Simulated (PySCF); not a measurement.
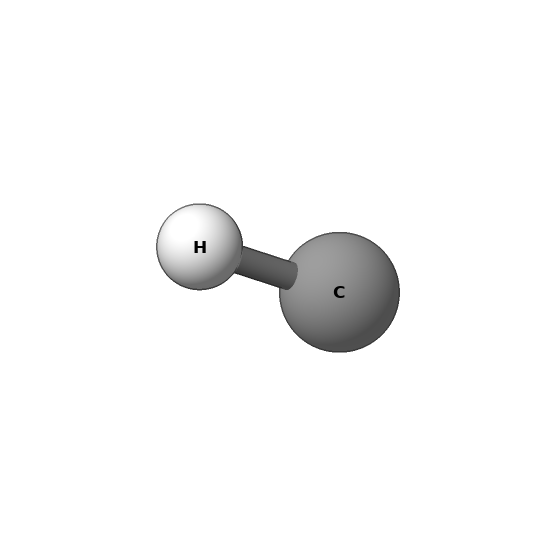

(Drawn from a calculation with PySCF.)

Charge +1, singlet.

Identify the structure.

It has 2 atoms: 1 carbon and 1 hydrogen (CH⁺). As SMILES it reads `[CH+]`. This geometry has C∞v symmetry.

Timing: the PBE0-D3(BJ)/def2-SVP geometry optimisation behind this (2 atoms in its input) took 0.71 s of wall time on one thread of Arm Neoverse V1, with a peak memory of 0.22 GiB. The host was shared with other jobs, which can slow a run.
